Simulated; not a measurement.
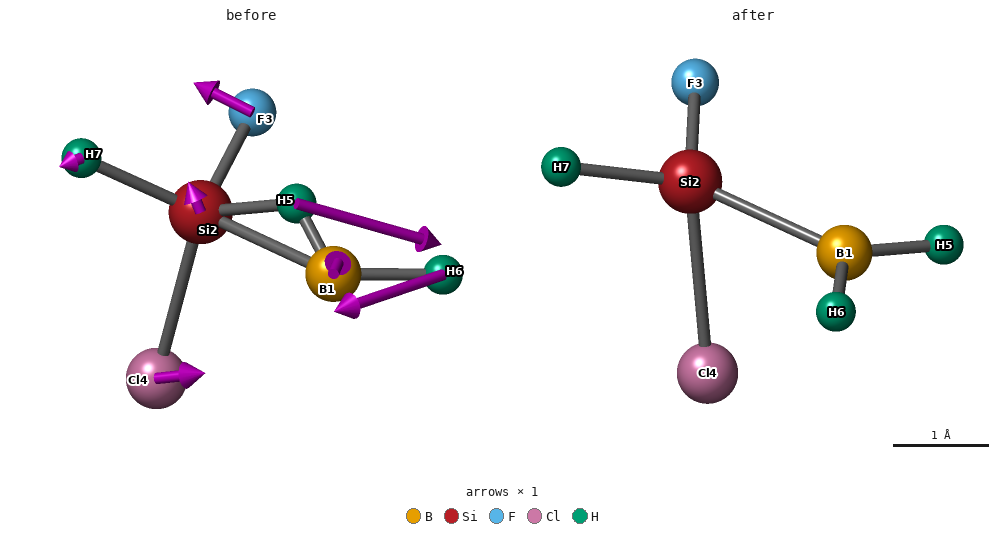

The structure of BSiH3ClF before (left) and after (right) a relaxation, at one scale. The purple arrows give the displacements, at their true length.

A ball-and-stick model, seen from a free direction.

Theory: RKS PBE-D4/def2-SVP. Set-up: force threshold 0.03 eV/Å; at most 250 steps.

Q: Describe what moved and what it gained.

A: The largest move after the best rigid fit is that of H5, 1.77 Å. By element the largest moves are H 1.77 Å, F 0.71 Å, Cl 0.59 Å, B 0.50 Å, Si 0.35 Å. Among the contacts that change: Si2–H5 1.420 → 2.756 Å, B1–Cl4 3.121 → 2.451 Å, B1–H5 0.881 → 1.212 Å, Si2–Cl4 2.059 → 2.153 Å. Bonds break: Si2–H5 (1.42 → 2.76 Å). Among the angles between lasting bonds that change: Si2–B1–H5 38.6° → 119.1°, B1–Si2–Cl4 100.6° → 73.1°, H5–B1–H6 110.5° → 122.0°. The energy falls by 165.3 kcal/mol in 31 accepted moves (32 points after the start). Largest force component: 16 eV/Å at the start, 0.026 eV/Å at the end. The line search rejected the trial step at point 13 of the run, counted from 0. The forces were under the threshold at step 26 (counted from 0), but the run went on from there.

The run behind this (7 atoms in its input) took 41 s on 2 threads of Arm Neoverse V2. Launch command: `dft run in.yaml --threads 2 --pin off --events-out ev --progress --plain --max-ram 4352MiB`. The host was shared with other jobs. The program was a development build.
